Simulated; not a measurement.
# Electron scattering at the Σ11 (113) boundary in fcc Ir with Bi (substitutional)

Aim: the relaxed structure and the specific resistance of the Σ11 (113) boundary in fcc Ir with Bi (substitutional).

Main program and level: unnamed code; plane-wave DFT, PBE, PAW files; relaxation of a bicrystal slab with its lowest layers held; PAW set soft_1, in the first sound run; inputs show where later runs differ.

## 1. The structure

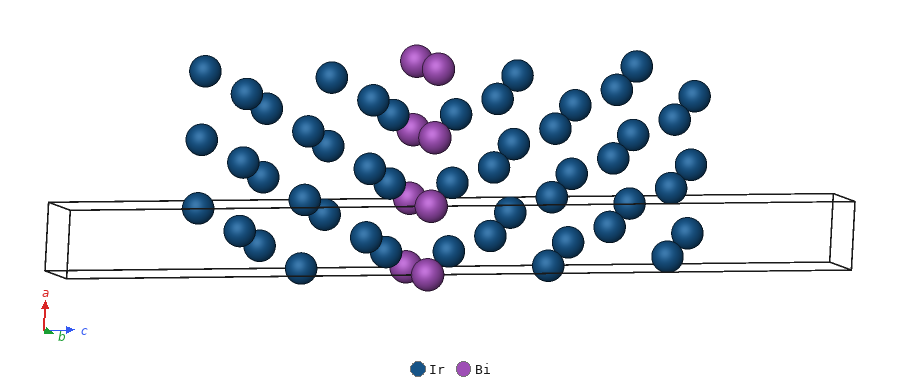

The starting structure, seen from the side, with the c axis across the page (iridium blue, bismuth purple). 3×1×1 cells are drawn. Some periodic images of atoms are drawn too.

The cell holds 17 atoms: 16 Ir and 1 Bi. Its edges and angles: a = 2.715 Å, b = 4.702 Å, c = 29.572 Å, α = 90.0°, β = 90.0°, γ = 73.2°. It derives from Ir. built on the (1 1 3) plane; 1 overlapping atoms removed and the grains opened by 0.05 Å. Vacuum lies along c.

## 2. Relaxing the bicrystal

The boundary is built by mirroring the lower grain in the boundary plane and removing any atoms that overlap; then the Bi is put in at the boundary. A thin bicrystal slab is relaxed first, with the lowest layers held and the upper grain free to shift and open.

input.yaml reads:

```yaml
crystal:
  lattice:
    - [2.7148657757, 0.0, 0.0]
    - [1.3574328878, 4.5020955671, 0.0]
    - [0.0, 0.0, 29.5719625024]
  atoms:
    - { symbol: Ir, position: [0.909090909, 0.1818181819, 0.1690790728] }
    - { symbol: Ir, position: [0.6363636363, 0.7272727273, 0.2082250258] }
    - { symbol: Ir, position: [0.3636363636, 0.2727272728, 0.2473709789] }
    - { symbol: Ir, position: [0.0909090908, 0.8181818182, 0.286516932] }
    - { symbol: Ir, position: [0.8181818181, 0.3636363637, 0.3256628851] }
    - { symbol: Ir, position: [0.5454545454, 0.9090909091, 0.3648088381] }
    - { symbol: Ir, position: [0.2727272727, 0.4545454546, 0.4039547912] }
    - { symbol: Bi, position: [0.0, 0.0, 0.4431007443] }
    - { symbol: Ir, position: [0.2727272727, 0.4545454546, 0.4839374881] }
    - { symbol: Ir, position: [0.5454545454, 0.9090909091, 0.5230834412] }
    - { symbol: Ir, position: [0.8181818181, 0.3636363637, 0.5622293942] }
    - { symbol: Ir, position: [0.0909090908, 0.8181818182, 0.6013753473] }
    - { symbol: Ir, position: [0.3636363636, 0.2727272728, 0.6405213004] }
    - { symbol: Ir, position: [0.6363636363, 0.7272727273, 0.6796672535] }
    - { symbol: Ir, position: [0.909090909, 0.1818181819, 0.7188132065] }
    - { symbol: Ir, position: [0.1818181817, 0.6363636364, 0.7579591596] }
    - { symbol: Ir, position: [0.4545454544, 0.090909091, 0.7971051127] }
kpoints:
  mp_grid: { grid: [9, 9, 1] }
hamiltonian:
  xc: pbe
  pseudopotentials: { kind: paw, paw: { folder: soft_1 } }
scf:
  occupations: { method: fermi_dirac, width: 0.1 }
relax:
  f_tol: 0.03
  max_steps: 80
  constraints: [{ sites: [0, 1, 2] }]
```

The run is started by

```sh
dft run input.yaml --threads 4 --pin off --max-ram 15360MiB --backend cpu --events-out ev --progress --plain --runs-dir out
```

Numbers of over 12 decimals in the logs are rounded to 6 here.

The program printed:

```text
Engine: dft, x86_64-unknown-linux-gnu
Pseudopotentials: kind: paw
Pseudopotential: Ir, paw, valence charge 17, recommended cutoff 420 eV (normal), soft_1/Ir.paw
Pseudopotential: Bi, paw, valence charge 15, recommended cutoff 420 eV (normal), soft_1/Bi.paw
Functional definition: PBE
  parameter kappa = 0.804
  parameter beta = 0.066725
  exchange = pbe_x(kappa = kappa, mu = beta*pi^2/3)
  correlation = pbe_c(beta = beta)
Crystal: 17 atoms, lattice volume = 361.446 Å³
Basis set: ecut = 420 eV, 7105 PW (Γ), exchange–correlation on 40×64×400 points (8 copies of the dense FFT grid, shifted against one another)
Bands: 173, of which v1, the nominal top of the filled ones, is band 144 counted from 1 (143 counted from 0)
Symmetry: 2 space group operations
Space group: Cm (ITA 8), of the structure as read, at distance tolerance 7.1e-5 Å
k-points: 25 of 81 (time reversal used)
Non-local potential: Ir, projectors of the file, l = 0: 3, l = 1: 2, l = 2: 2, l = 3: 1
Non-local potential: Bi, projectors of the file, l = 0: 2, l = 1: 2, l = 2: 2, l = 3: 1
PAW form: soft (Blöchl's): semilocal exchange-correlation on the pseudo side does not see the compensation charge
PAW one-centre angular grid: Ir, 590 points (default); XC on 64 Gauss nodes
PAW one-centre angular grid: Bi, 590 points (default); XC on 64 Gauss nodes
Initial density: superposition of atomic densities (neutral atoms: chi_scale 0, normalization atom)
Initial wavefunctions: pseudopotential atomic-orbital guess
Functional: x = pbe(κ = 0.804, μ = 0.219515), c = pbe(β = 0.066725)
SCF iter   1: F=—  HF=-203380.922501 eV  |F-HF|=—  |Δ(HF+E_count)|=         —  Δρ=3.91e-2  dr2=9.28e0  ethr=3.10e-3  ⟨swp⟩=7.5  Hψ=18232  notcnv=0  defer=64
preconditioner: auto → LDOS  [metal: Δε(μ)=0.007 eV  Ē_g=8.187 eV  σ=0.100 eV  W_gap=0.02  n_scr=102 (ndim 8)  ℏωp=24.6 eV  f_vac=0.288  D(μ)=18.91/eV (n_scr^D=172)  β→1.0]
SCF iter   2: F=—  HF=-203380.207064 eV  |F-HF|=—  |Δ(HF+E_count)|=   7.15e-1  Δρ=2.93e-2  dr2=5.01e0  ethr=3.10e-3  ⟨swp⟩=3.6  Hψ=10237  notcnv=0  defer=138
SCF iter   3: F=—  HF=-203379.007177 eV  |F-HF|=—  |Δ(HF+E_count)|=    1.20e0  Δρ=6.55e-3  dr2=3.67e-1  ethr=1.75e-3  ⟨swp⟩=3.2  Hψ=8702  notcnv=0  defer=138
SCF iter   4: F=—  HF=-203378.933069 eV  |F-HF|=—  |Δ(HF+E_count)|=   7.41e-2  Δρ=2.53e-3  dr2=3.13e-2  ethr=1.28e-4  ⟨swp⟩=2.3  Hψ=7538  notcnv=0  defer=145
SCF iter   5: F=—  HF=-203378.925530 eV  |F-HF|=—  |Δ(HF+E_count)|=   7.54e-3  Δρ=8.93e-4  dr2=1.07e-2  ethr=1.09e-5  ⟨swp⟩=3.2  Hψ=8755  notcnv=0  defer=145
SCF iter   6: F=—  HF=-203378.924933 eV  |F-HF|=—  |Δ(HF+E_count)|=   5.98e-4  Δρ=3.93e-4  dr2=1.66e-3  ethr=3.71e-6  ⟨swp⟩=2.0  Hψ=5984  notcnv=0  defer=145
SCF iter   7: F=—  HF=-203378.924799 eV  |F-HF|=—  |Δ(HF+E_count)|=   1.34e-4  Δρ=1.57e-4  dr2=1.66e-4  ethr=5.78e-7  ⟨swp⟩=2.1  Hψ=6322  notcnv=0  defer=145
SCF iter   8: F=—  HF=-203378.924788 eV  |F-HF|=—  |Δ(HF+E_count)|=   1.04e-5  Δρ=6.74e-5  dr2=3.88e-5  ethr=5.77e-8  ⟨swp⟩=2.8  Hψ=7301  notcnv=0  defer=145
SCF iter   9: F=-203378.924776 eV  HF=-203378.924789 eV  |F-HF|=1.23e-5  |Δ(HF+E_count)|=   2.91e-7  Δρ=3.36e-5  dr2=1.51e-5  ethr=7.84e-9  ⟨swp⟩=5.0  Hψ=15298  notcnv=0
SCF 1 converged in 9 iterations: F = -203378.924776 eV  dr2 = 1.51e-5
  greatest PAW one-centre occupation: 1.000 electrons in one spin orbital (limit 2), on the Ir atom at site 14 (counted from 0), in its partial waves of l = 0
relax step   1: F+E_penalty+E_count = -203378.92477636 eV  Δ(F+E_penalty+E_count) = +0.000e0 eV  max|allowed force component| = 5.178e0 eV/Å  Δτ_max = 0.0000 Å  (9 SCF iters, dr2 threshold 2.25e-5 eV, accepted)
Initial density: handed on by an earlier stage of this run
Initial wavefunctions: those handed on with the density
iter 1 solved again at ethr=3.46e-4 eV; its pass at ethr=3.10e-3 eV (dr2=9.92e-1 eV) is discarded
SCF iter   1: F=—  HF=-203380.540572 eV  |F-HF|=—  |Δ(HF+E_count)|=         —  Δρ=1.39e-2  dr2=9.87e-1  ethr=3.46e-4  ⟨swp⟩=1.6  Hψ=16858  notcnv=0  defer=121
preconditioner: auto → LDOS  [metal: Δε(μ)=0.010 eV  Ē_g=8.160 eV  σ=0.100 eV  W_gap=0.03  n_scr=102 (ndim 8)  ℏωp=24.6 eV  f_vac=0.292  D(μ)=18.36/eV (n_scr^D=168)  β→1.0]
SCF iter   2: F=—  HF=-203380.556975 eV  |F-HF|=—  |Δ(HF+E_count)|=   1.64e-2  Δρ=6.53e-3  dr2=3.86e-1  ethr=3.44e-4  ⟨swp⟩=2.6  Hψ=7618  notcnv=0  defer=121
SCF iter   3: F=—  HF=-203380.472055 eV  |F-HF|=—  |Δ(HF+E_count)|=   8.49e-2  Δρ=2.60e-3  dr2=5.49e-2  ethr=1.35e-4  ⟨swp⟩=2.8  Hψ=8514  notcnv=0  defer=121
SCF iter   4: F=—  HF=-203380.459206 eV  |F-HF|=—  |Δ(HF+E_count)|=   1.28e-2  Δρ=7.44e-4  dr2=3.92e-3  ethr=1.91e-5  ⟨swp⟩=2.2  Hψ=6467  notcnv=0  defer=141
SCF iter   5: F=—  HF=-203380.458450 eV  |F-HF|=—  |Δ(HF+E_count)|=   7.56e-4  Δρ=2.38e-4  dr2=5.92e-4  ethr=1.36e-6  ⟨swp⟩=3.1  Hψ=8912  notcnv=0  defer=141
SCF iter   6: F=-203380.458388 eV  HF=-203380.458441 eV  |F-HF|=5.27e-5  |Δ(HF+E_count)|=   9.18e-6  Δρ=7.79e-5  dr2=6.61e-5  ethr=3.48e-8  ⟨swp⟩=4.0  Hψ=17757  notcnv=0
SCF 2 converged in 6 iterations: F = -203380.458388 eV  dr2 = 6.61e-5
  greatest PAW one-centre occupation: 1.000 electrons in one spin orbital (limit 2), on the Ir atom at site 4 (counted from 0), in its partial waves of l = 0
relax step   2: F+E_penalty+E_count = -203380.45838796 eV  Δ(F+E_penalty+E_count) = -1.534e0 eV  max|allowed force component| = 7.594e-1 eV/Å  Δτ_max = 0.1950 Å  (6 SCF iters, dr2 threshold 1.00e-4 eV, accepted)
iter 1 solved again at ethr=1.43e-3 eV; its pass at ethr=3.10e-3 eV (dr2=4.09e0 eV) is discarded
SCF iter   1: F=—  HF=-203380.988913 eV  |F-HF|=—  |Δ(HF+E_count)|=         —  Δρ=1.55e-2  dr2=4.12e0  ethr=1.43e-3  ⟨swp⟩=1.0  Hψ=17123  notcnv=0  defer=115
preconditioner: auto → LDOS  [metal: Δε(μ)=0.001 eV  Ē_g=8.081 eV  σ=0.100 eV  W_gap=0.00  n_scr=102 (ndim 8)  ℏωp=24.6 eV  f_vac=0.286  D(μ)=18.14/eV (n_scr^D=168)  β→1.0]
SCF iter   2: F=—  HF=-203380.935286 eV  |F-HF|=—  |Δ(HF+E_count)|=   5.36e-2  Δρ=3.31e-3  dr2=7.64e-2  ethr=1.43e-3  ⟨swp⟩=2.0  Hψ=4717  notcnv=0  defer=115
SCF iter   3: F=—  HF=-203380.931543 eV  |F-HF|=—  |Δ(HF+E_count)|=   3.74e-3  Δρ=2.04e-3  dr2=5.33e-2  ethr=2.66e-5  ⟨swp⟩=2.4  Hψ=8255  notcnv=0  defer=130
SCF iter   4: F=—  HF=-203380.922643 eV  |F-HF|=—  |Δ(HF+E_count)|=   8.90e-3  Δρ=5.69e-4  dr2=3.22e-3  ethr=1.86e-5  ⟨swp⟩=2.8  Hψ=7544  notcnv=0  defer=130
SCF iter   5: F=—  HF=-203380.921938 eV  |F-HF|=—  |Δ(HF+E_count)|=   7.04e-4  Δρ=1.57e-4  dr2=1.50e-4  ethr=1.12e-6  ⟨swp⟩=2.4  Hψ=7209  notcnv=0  defer=149
SCF iter   6: F=-203380.921913 eV  HF=-203380.921937 eV  |F-HF|=2.38e-5  |Δ(HF+E_count)|=   1.37e-6  Δρ=5.97e-5  dr2=3.14e-5  ethr=1.26e-8  ⟨swp⟩=3.2  Hψ=19824  notcnv=0
SCF 3 converged in 6 iterations: F = -203380.921913 eV  dr2 = 3.14e-5
relax step   3: F+E_penalty+E_count = -203380.92191329 eV  Δ(F+E_penalty+E_count) = -4.635e-1 eV  max|allowed force component| = 3.720e-1 eV/Å  Δτ_max = 0.1949 Å  (6 SCF iters, dr2 threshold 3.60e-5 eV, accepted)
[... from here on, the SCF cycles and remarks between the steps are left out ...]
relax step   4: F+E_penalty+E_count = -203381.23057317 eV  Δ(F+E_penalty+E_count) = -3.087e-1 eV  max|allowed force component| = 2.075e-1 eV/Å  Δτ_max = 0.1972 Å  (7 SCF iters, dr2 threshold 8.65e-6 eV, accepted)
relax step   5: F+E_penalty+E_count = -203381.46998920 eV  Δ(F+E_penalty+E_count) = -2.394e-1 eV  max|allowed force component| = 1.678e-1 eV/Å  Δτ_max = 0.2000 Å  (7 SCF iters, dr2 threshold 1.03e-5 eV, accepted)
relax step   6: F+E_penalty+E_count = -203381.62608349 eV  Δ(F+E_penalty+E_count) = -1.561e-1 eV  max|allowed force component| = 1.037e-1 eV/Å  Δτ_max = 0.2000 Å  (7 SCF iters, dr2 threshold 8.76e-6 eV, accepted)
relax step   7: F+E_penalty+E_count = -203381.71573623 eV  Δ(F+E_penalty+E_count) = -8.965e-2 eV  max|allowed force component| = 6.954e-2 eV/Å  Δτ_max = 0.2000 Å  (7 SCF iters, dr2 threshold 4.11e-6 eV, accepted)
relax step   8: F+E_penalty+E_count = -203381.75127238 eV  Δ(F+E_penalty+E_count) = -3.554e-2 eV  max|allowed force component| = 1.458e-1 eV/Å  Δτ_max = 0.1909 Å  (8 SCF iters, dr2 threshold 1.85e-6 eV, accepted)
relax step   9: F+E_penalty+E_count = -203381.76019335 eV  Δ(F+E_penalty+E_count) = -8.921e-3 eV  max|allowed force component| = 7.589e-2 eV/Å  Δτ_max = 0.1066 Å  (6 SCF iters, dr2 threshold 9.56e-6 eV, accepted)
relax step  10: F+E_penalty+E_count = -203381.76351818 eV  Δ(F+E_penalty+E_count) = -3.325e-3 eV  max|allowed force component| = 2.846e-2 eV/Å  Δτ_max = 0.0885 Å  (7 SCF iters, dr2 threshold 1.56e-6 eV, accepted)
relax step  11: F+E_penalty+E_count = -203381.76351852 eV  Δ(F+E_penalty+E_count) = -3.352e-7 eV  max|allowed force component| = 2.842e-2 eV/Å  Δτ_max = 0.0000 Å  (4 SCF iters, accepted)
relax step  12: F+E_penalty+E_count = -203381.76346622 eV  Δ(F+E_penalty+E_count) = +5.230e-5 eV  max|allowed force component| = 4.173e-2 eV/Å  Δτ_max = 0.0359 Å  (8 SCF iters, rejected (line search))
SCF iter   1: F=—  HF=-203381.765504 eV  |F-HF|=—  |Δ(HF+E_count)|=         —  Δρ=1.89e-3  dr2=6.02e-2  ethr=2.19e-4  ⟨swp⟩=3.2  Hψ=7899  notcnv=0  defer=139
preconditioner: auto → LDOS  [metal: Δε(μ)=0.001 eV  Ē_g=7.719 eV  σ=0.100 eV  W_gap=0.00  n_scr=102 (ndim 8)  ℏωp=24.6 eV  f_vac=0.247  D(μ)=19.11/eV (n_scr^D=180)  β→1.0]
SCF iter   2: F=—  HF=-203381.764624 eV  |F-HF|=—  |Δ(HF+E_count)|=   8.80e-4  Δρ=4.84e-4  dr2=1.80e-3  ethr=2.10e-5  ⟨swp⟩=2.0  Hψ=5914  notcnv=0  defer=139
SCF iter   3: F=—  HF=-203381.764324 eV  |F-HF|=—  |Δ(HF+E_count)|=   3.00e-4  Δρ=3.41e-4  dr2=1.17e-3  ethr=6.29e-7  ⟨swp⟩=3.0  Hψ=9389  notcnv=0  defer=139
SCF iter   4: F=—  HF=-203381.764092 eV  |F-HF|=—  |Δ(HF+E_count)|=   2.32e-4  Δρ=5.26e-5  dr2=2.63e-5  ethr=4.08e-7  ⟨swp⟩=2.3  Hψ=6510  notcnv=0  defer=139
SCF iter   5: F=—  HF=-203381.763893 eV  |F-HF|=—  |Δ(HF+E_count)|=   1.99e-4  Δρ=1.87e-5  dr2=2.53e-6  ethr=9.15e-9  ⟨swp⟩=3.0  Hψ=8580  notcnv=0  defer=139
SCF iter   6: F=—  HF=-203381.763893 eV  |F-HF|=—  |Δ(HF+E_count)|=   1.04e-8  Δρ=6.87e-6  dr2=3.95e-7  ethr=8.81e-10  ⟨swp⟩=2.2  Hψ=6469  notcnv=0  defer=139
SCF iter   7: F=-203381.763893 eV  HF=-203381.763893 eV  |F-HF|=3.02e-8  |Δ(HF+E_count)|=   8.44e-9  Δρ=2.49e-6  dr2=5.11e-8  ethr=3.48e-11  ⟨swp⟩=5.4  Hψ=15723  notcnv=0
SCF 13 converged in 7 iterations: F = -203381.763893 eV  dr2 = 5.11e-8
relax step  13: F+E_penalty+E_count = -203381.76389290 eV  Δ(F+E_penalty+E_count) = -3.744e-4 eV  max|allowed force component| = 8.642e-3 eV/Å  Δτ_max = 0.0172 Å  (7 SCF iters, accepted)
SCF converged after 7 iterations
Free energy (F): -203381.763893 eV
Harris-Foulkes:  -203381.763893 eV  (|F-HF|=3.02e-8)
Internal energy: -203381.132984 eV  (E = F + TS)
E sigma→0 (E₀):  -203381.448438 eV
Entropy (-TS):   -0.630909 eV (-37.112 meV/atom)
Fermi energy:    15.545772 eV
--- Per-component energies (eV) ---
  E_band       = -4048.804856
  E_kinetic    = 8889.859818
  E_local      = -234098.751676  (includes V_loc(G=0)·N_el)
  E_nonlocal   = 3451.003047
  E_hartree    = 113362.044655
  E_xc         = -3829.720754
  E_vxc        = -4230.028064  (∫ρ·V_xc dr)
  E_paw        = -158907.137809  (= ΣΔE_a)
  E_vpaw       = -4784.994107  (= ΣTr[D̂ρ^β])
  E_aug_tail   = 0.005833  (compensation charges beyond the density's cutoff)
  E_ewald      = 67751.563903
  E_smearing   = -0.630909  (= −TS)
  E_closure    = -0.000000  (closes the sum)
  Σ components = -203381.763893   (vs F -203381.763893, Δ=0.00e0)
--- Forces (eV/Å), atoms counted from 1 ---
  atom   1  Ir     0.00000000    -0.20205425     1.08733428
  atom   2  Ir    -0.00000000     0.09957269    -0.68739689
  atom   3  Ir    -0.00000000     0.09983506    -0.40564963
  atom   4  Ir     0.00000000    -0.00053355    -0.00049283
  atom   5  Ir     0.00000000    -0.00013012    -0.00083953
  atom   6  Ir    -0.00000000     0.00006998     0.00515696
  atom   7  Ir    -0.00000000     0.00438167    -0.00366314
  atom   8  Bi     0.00000000    -0.00517408    -0.00864193
  atom   9  Ir    -0.00000000     0.00500737     0.00318773
  atom  10  Ir     0.00000000    -0.00018373     0.00045791
  atom  11  Ir    -0.00000000     0.00154803     0.00373978
  atom  12  Ir    -0.00000000     0.00230137     0.00365058
  atom  13  Ir     0.00000000    -0.00016856     0.00244528
  atom  14  Ir     0.00000000    -0.00190077     0.00119365
  atom  15  Ir     0.00000000    -0.00197407    -0.00074725
  atom  16  Ir     0.00000000    -0.00056090     0.00071038
  atom  17  Ir     0.00000000    -0.00005258    -0.00050605
  max |Σ_I F_I| component: 6.07e-5 eV/Å
--- Relaxed structure (13 steps of the walk, 12 accepted, 0 SCFs on fresh bases) ---
  F+E_penalty+E_count = -203381.76389290 eV   max|allowed force component| = 8.642e-3 eV/Å
  atoms:
    - { symbol: Ir, position: [0.909091, 0.181818, 0.1690790728] }
    - { symbol: Ir, position: [0.636364, 0.7272727273, 0.2082250258] }
    - { symbol: Ir, position: [0.363636, 0.2727272728, 0.247371] }
    - { symbol: Ir, position: [0.092143, 0.815715, 0.286137] }
    - { symbol: Ir, position: [0.820575, 0.358850, 0.326547] }
    - { symbol: Ir, position: [0.547662, 0.904676, 0.364603] }
    - { symbol: Ir, position: [0.272370, 0.455260, 0.404033] }
    - { symbol: Bi, position: [-0.011509, 0.023019, 0.465954] }
    - { symbol: Ir, position: [0.274538, 0.450923, 0.527780] }
    - { symbol: Ir, position: [0.550382, 0.899237, 0.567329] }
    - { symbol: Ir, position: [0.823200, 0.353601, 0.604797] }
    - { symbol: Ir, position: [0.095799, 0.808403, 0.646517] }
    - { symbol: Ir, position: [0.367486, 0.265029, 0.684752] }
    - { symbol: Ir, position: [0.639342, 0.721317, 0.724422] }
    - { symbol: Ir, position: [0.908994, 0.182012, 0.763124] }
    - { symbol: Ir, position: [0.186970, 0.626061, 0.806276] }
    - { symbol: Ir, position: [0.461875, 0.076249, 0.837881] }
```

Elapsed: 5.3 min, on 4 threads of Intel Xeon Platinum 8488C (Sapphire Rapids), shared host; peak memory 2.2 GiB.

Relaxation path:

```
step  energy less that of the first step (eV)  largest force component (eV/Å)
   1                                   0.0000                          5.1782
   2                                  -1.5336                          0.7594
   3                                  -1.9971                          0.3720
   4                                  -2.3058                          0.2075
   5                                  -2.5452                          0.1678
   6                                  -2.7013                          0.1037
   7                                  -2.7910                          0.0695
   8                                  -2.8265                          0.1458
   9                                  -2.8354                          0.0759
  10                                  -2.8387                          0.0285
  11                                  -2.8387                          0.0284
  12                                  -2.8387                          0.0417
  13                                  -2.8391                          0.0086
```

Relaxation step 12 was tried and not accepted.

The run keeps the 2 symmetry operations that it works with, so distortions that break them were not tested.

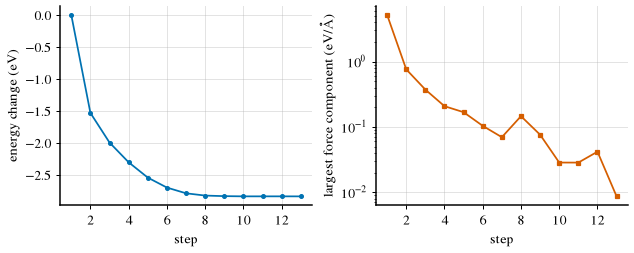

Energy and largest force along the relaxation.

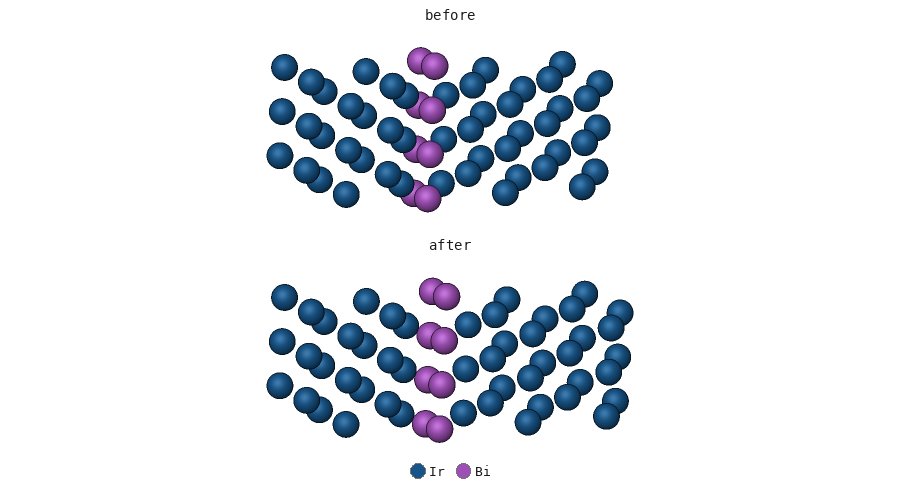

The structure before and after the relaxation, drawn at the same scale.

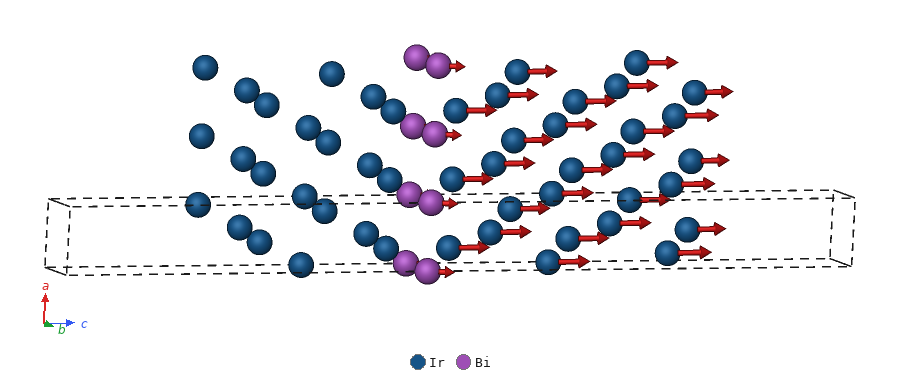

Displacements in the relaxation, scaled; the longest in the cell stands for 1.43 Å. 3×1×1 cells are drawn. Some periodic images of atoms are drawn too.

The atoms that moved most (Å):

```
atom     dx      dy     dz  length
Ir16  0.000  -0.046  1.429   1.430
Ir12  0.000  -0.044  1.335   1.336
Ir14  0.000  -0.027  1.324   1.324
Ir15  0.000   0.001  1.310   1.310
Ir10  0.000  -0.044  1.308   1.309
Ir13  0.000  -0.035  1.308   1.308
 Ir9  0.000  -0.016  1.297   1.297
Ir11  0.000  -0.045  1.259   1.260
```

The relaxed structure:

```cif
data_structure
_symmetry_space_group_name_H-M 'P 1'
_symmetry_Int_Tables_number 1
_cell_length_a 2.7149
_cell_length_b 4.7023
_cell_length_c 29.5720
_cell_angle_alpha 90.000
_cell_angle_beta 90.000
_cell_angle_gamma 73.221
_cell_volume 361.45
loop_
_atom_site_label
_atom_site_type_symbol
_atom_site_fract_x
_atom_site_fract_y
_atom_site_fract_z
_atom_site_occupancy
Ir1 Ir 0.90909 0.18182 0.16908 1
Ir2 Ir 0.63636 0.72727 0.20823 1
Ir3 Ir 0.36364 0.27273 0.24737 1
Ir4 Ir 0.09214 0.81571 0.28614 1
Ir5 Ir 0.82057 0.35885 0.32655 1
Ir6 Ir 0.54766 0.90468 0.36460 1
Ir7 Ir 0.27237 0.45526 0.40403 1
Bi8 Bi 0.98849 0.02302 0.46595 1
Ir9 Ir 0.27454 0.45092 0.52778 1
Ir10 Ir 0.55038 0.89924 0.56733 1
Ir11 Ir 0.82320 0.35360 0.60480 1
Ir12 Ir 0.09580 0.80840 0.64652 1
Ir13 Ir 0.36749 0.26503 0.68475 1
Ir14 Ir 0.63934 0.72132 0.72442 1
Ir15 Ir 0.90899 0.18201 0.76312 1
Ir16 Ir 0.18697 0.62606 0.80628 1
Ir17 Ir 0.46188 0.07625 0.83788 1
```

This step gave:

- free energy: -203381.7639 eV
- energy at zero smearing: -203381.4484 eV
- Fermi energy: 15.55 eV

The largest force component on a free atom ends at 0.0086 eV/Å, under the tolerance of 0.03, after 13 steps.

(Continued in part 2 of 2.)

[Logs are printed without paths, hosts, clocks, repeated set-up lines and the standing remarks that a program may print on its own settings, such as how far it seeks lower states.]

[Hosts, paths, dates, database ids (printed as entryN), source tags and the programs' standing remarks are cut or masked in the printed files.]
